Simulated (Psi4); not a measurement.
SnO: single-point calculation (part 2 of 2)

SnO (tin(ii) oxide), multiplicity 3, SMILES [O]=[Sn]; CCSD/def2-TZVPP, UHF, core potentials def2 (Psi4 1.11). The geometry is that of the parent species in another charge or spin state. The geometry comes from this level: PBE0-D4/def2-TZVP.

Geometry of the input (Å):
```
O  -0.0000  0.0000  -0.0071
Sn 0.0000  -0.0000  1.8107
```

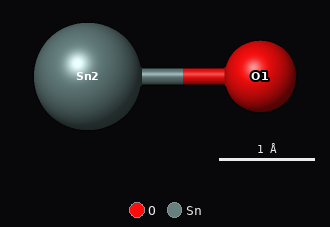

*The structure as given in the input (ball-and-stick view, seen at a tilt; atoms are numbered from 1 in the order of the input). Sticks mark near contacts.*

The program's output, continued:
```
      Computing two-electron integrals...done
      Computed 1050367 non-zero two-electron integrals.
        Stored in file 33.

	Wfn Parameters:
	--------------------
	Wavefunction         = CCSD
	Number of irreps     = 1
	Number of MOs        = 81
	Number of active MOs = 76
	AO-Basis             = NONE
	Semicanonical        = false
	Reference            = UHF
	Print Level          = 1

	IRREP	# MOs	# FZDC	# DOCC	# SOCC	# VIRT	# FZVR
	-----	-----	------	------	------	------	------
	 A	   81	    5	    9	    2	    65	    0
	Transforming integrals...
	IWL integrals will be deleted.
	(OO|OO)...
	Presorting SO-basis two-electron integrals.
	Sorting File: SO Ints (nn|nn) nbuckets = 1
	Constructing frozen core operators
	Starting AA/AB first half-transformation.
	Sorting AA/AB half-transformed integrals.
	Starting BB first half-transformation.
	Sorting BB half-transformed integrals.
	First half integral transformation complete.
	Starting AA second half-transformation.
	Starting AB second half-transformation.
	Starting BB second half-transformation.
	Two-electron integral transformation complete.
	(OO|OV)...
	Starting AA second half-transformation.
	Starting AB second half-transformation.
	Starting BB second half-transformation.
	Two-electron integral transformation complete.
	(OO|VV)...
	Starting AA second half-transformation.
	Starting AB second half-transformation.
	Starting BB second half-transformation.
	Two-electron integral transformation complete.
	(OV|OO)...
	Starting AA/AB first half-transformation.
	Sorting AA/AB half-transformed integrals.
	Starting BB first half-transformation.
	Sorting BB half-transformed integrals.
	First half integral transformation complete.
	Starting AA second half-transformation.
	Starting AB second half-transformation.
	Starting BB second half-transformation.
	Two-electron integral transformation complete.
	(OV|OV)...
	Starting AA second half-transformation.
	Starting AB second half-transformation.
	Starting BB second half-transformation.
	Two-electron integral transformation complete.
	(OV|VV)...
	Starting AA second half-transformation.
	Starting AB second half-transformation.
	Starting BB second half-transformation.
	Two-electron integral transformation complete.
	(VV|OO)...
	Starting AA/AB first half-transformation.
	Sorting AA/AB half-transformed integrals.
	Starting BB first half-transformation.
	Sorting BB half-transformed integrals.
	First half integral transformation complete.
	Starting AA second half-transformation.
	Starting AB second half-transformation.
	Starting BB second half-transformation.
	Two-electron integral transformation complete.
	(VV|OV)...
	Starting AA second half-transformation.
	Starting AB second half-transformation.
	Starting BB second half-transformation.
	Two-electron integral transformation complete.
	(VV|VV)...
	Starting AA second half-transformation.
	Starting AB second half-transformation.
	Starting BB second half-transformation.
	Two-electron integral transformation complete.
	Frozen core energy     =   -230.23272232683811

	Size of irrep 0 of <AB|CD> integrals:      4.326 (MW) /     34.611 (MB)
	Total:                                     4.326 (MW) /     34.611 (MB)

	Size of irrep 0 of <ab|cd> integrals:      4.889 (MW) /     39.108 (MB)
	Total:                                     4.889 (MW) /     39.108 (MB)

	Size of irrep 0 of <Ab|Cd> integrals:     18.966 (MW) /    151.728 (MB)
	Total:                                    18.966 (MW) /    151.728 (MB)

	Size of irrep 0 of <IA|BC> integrals:      3.021 (MW) /     24.167 (MB)
	Total:                                     3.021 (MW) /     24.167 (MB)

	Size of irrep 0 of <ia|bc> integrals:      2.707 (MW) /     21.655 (MB)
	Total:                                     2.707 (MW) /     21.655 (MB)

	Size of irrep 0 of <Ia|Bc> integrals:      3.210 (MW) /     25.677 (MB)
	Total:                                     3.210 (MW) /     25.677 (MB)

	Size of irrep 0 of <iA|bC> integrals:      2.548 (MW) /     20.381 (MB)
	Total:                                     2.548 (MW) /     20.381 (MB)

	Size of irrep 0 of tIjAb amplitudes:       0.431 (MW) /      3.449 (MB)
	Total:                                     0.431 (MW) /      3.449 (MB)

	Nuclear Rep. energy          =     51.23680464509145
	SCF energy                   =   -288.15827815243762
	One-electron energy          =   -198.62672182992205
	Two-electron (AA) energy     =     23.39016196747848
	Two-electron (BB) energy     =     16.99793195452470
	Two-electron (AB) energy     =     49.07626743722908
	Two-electron energy          =     89.46436135923227
	Reference energy             =   -288.15827815243642

	total time  =          7 seconds =       0.12 minutes
            **************************
            *                        *
            *        CCENERGY        *
            *                        *
            **************************

    Nuclear Rep. energy (wfn)     =   51.236804645091453
    SCF energy          (wfn)     = -288.158278152437617
    Reference energy    (file100) = -288.158278152436424

    Input parameters:
    -----------------
    Wave function   =     CCSD
    Reference wfn   =     UHF
    Brueckner       =     No
    Memory (Mbytes) =     1600.0
    Maxiter         =    100
    R_Convergence   =     1.0e-07
    E_Convergence   =     1.0e-06
    Restart         =     Yes
    DIIS            =     Yes
    AO Basis        =     NONE
    ABCD            =     NEW
    Cache Level     =     2
    Cache Type      =     LRU
    Print Level     =     1
    Num. of threads =     1
    # Amps to Print =     10
    Print MP2 Amps? =     No
    Analyze T2 Amps =     No
    Print Pair Ener =     No
    Local CC        =     No
    SCS-MP2         =     False
    SCSN-MP2        =     False
    SCS-CCSD        =     False

MP2 correlation energy -0.4823257552259259
                Solving CC Amplitude Equations
                ------------------------------
  Iter             Energy              RMS        T1Diag      D1Diag    New D1Diag    D2Diag
  ----     ---------------------    ---------   ----------  ----------  ----------   --------
     0        -0.482325755225926    0.000e+00    0.000000    0.000000    0.000000    0.000000
     1        -0.469087406984250    1.167e-01    0.023486    0.000000    0.000000    0.000000
     2        -0.482789023635374    4.344e-02    0.025772    0.000000    0.000000    0.000000
     3        -0.487804337625297    3.815e-02    0.034980    0.000000    0.000000    0.000000
     4        -0.488911442231367    2.264e-02    0.043825    0.000000    0.000000    0.000000
     5        -0.489715016774782    1.305e-02    0.051694    0.000000    0.000000    0.000000
     6        -0.490307960813464    5.140e-03    0.054736    0.000000    0.000000    0.000000
     7        -0.490297116956480    1.661e-03    0.054843    0.000000    0.000000    0.000000
     8        -0.490303066737366    7.108e-04    0.054955    0.000000    0.000000    0.000000
     9        -0.490320586839967    3.827e-04    0.055015    0.000000    0.000000    0.000000
    10        -0.490301548664576    1.775e-04    0.054991    0.000000    0.000000    0.000000
    11        -0.490304712283216    8.874e-05    0.054987    0.000000    0.000000    0.000000
    12        -0.490306674564490    4.145e-05    0.054997    0.000000    0.000000    0.000000
    13        -0.490306823054980    2.148e-05    0.054992    0.000000    0.000000    0.000000
    14        -0.490307458063975    1.051e-05    0.054993    0.000000    0.000000    0.000000
    15        -0.490307245915554    4.468e-06    0.054992    0.000000    0.000000    0.000000
    16        -0.490307200097921    2.634e-06    0.054992    0.000000    0.000000    0.000000
    17        -0.490307194850059    9.528e-07    0.054992    0.000000    0.000000    0.000000
    18        -0.490307193867890    4.204e-07    0.054992    0.000000    0.000000    0.000000
    19        -0.490307202762455    2.185e-07    0.054992    0.000000    0.000000    0.000000
    20        -0.490307202942674    9.649e-08    0.054992    0.000000    0.000000    0.000000

    Iterations converged.

    Largest TIA Amplitudes:
              8   0        -0.0967920521
              6   1         0.0314680044
              6   7        -0.0310953982
              8   3        -0.0290689761
              9   4        -0.0267261008
              9   6         0.0228024914
              7   8        -0.0226222540
              6  10         0.0211054175
              8   9        -0.0197015832
             10   2         0.0128603213

    Largest Tia Amplitudes:
              8   0         0.1582143327
              6   1        -0.0654996597
              7   2        -0.0618675374
              8   3        -0.0595761368
              8   9         0.0391190129
              8  13         0.0384232365
              7   5        -0.0261072094
              8   6        -0.0252893600
              6   4        -0.0214820282
              8  12        -0.0191019468

    Largest TIJAB Amplitudes:
      8   7  31  30        -0.0171575588
     10   9   5   0        -0.0167571356
      3   2  36  35         0.0151288757
     10   9   8   1        -0.0144903097
      8   7  13  12         0.0142274431
     10   9   8   4        -0.0122611692
      9   8   1   0        -0.0122489225
     10   9   4   2        -0.0116048897
     10   8   8   0        -0.0108958369
      8   6  12  11        -0.0106834126

    Largest Tijab Amplitudes:
      8   6   1   0         0.0500724993
      8   7   2   0         0.0417265475
      7   6   2   1        -0.0201300600
      8   6   9   1        -0.0200374942
      8   7   5   0         0.0184358529
      8   6   4   0         0.0178535643
      7   6  33  32         0.0163793099
      8   6   3   1         0.0160045180
      8   7   9   2        -0.0154278342
      7   6  15  14        -0.0152278701

    Largest TIjAb Amplitudes:
      8   8   0   0        -0.0634355583
      9   8   0   1        -0.0466050045
     10   8   8   0        -0.0451698406
      9   8   1   0        -0.0437744412
      9   8   4   0        -0.0420424891
     10   8   5   1        -0.0359575055
      8   6   0   1        -0.0349232179
     10   8   6   2         0.0334429558
      8   6  12  14        -0.0298552180
      9   8   0   4        -0.0296890063

    SCF energy       (wfn)                    = -288.158278152437617
    Reference energy (file100)                = -288.158278152436424

    Opposite-spin MP2 correlation energy      =   -0.330321160610418
    Same-spin MP2 correlation energy          =   -0.152004594615508
    Singles MP2 correlation energy            =   -0.000000000000000
    MP2 correlation energy                    =   -0.482325755225926
      * MP2 total energy                      = -288.640603907662353

    Opposite-spin CCSD correlation energy     =   -0.348346375051828
    Same-spin CCSD correlation energy         =   -0.141960827890846
    Singles CCSD correlation energy           =    0.000000000000000
    CCSD correlation energy                   =   -0.490307202942674
      * CCSD total energy                     = -288.648585355379112

    Psi4 run time: 0:00:59.11
```

Key numbers:

```csv
quantity,value
outcome,converged
total energy,−288.648585 hartree
SCF energy,−288.158278 hartree
MP2 energy,−288.640604 hartree
CCSD energy,−288.648585 hartree
correlation energy,−0.490307 hartree
basis functions,81
T1 diagnostic,0.055
⟨S²⟩,2.038
hardware,"1 thread of Intel Xeon @ 2.70GHz, 189 GiB of memory available, shared host"
wall time,61 s
peak memory,0.52 GiB
```

Also noted for this run: large T1.
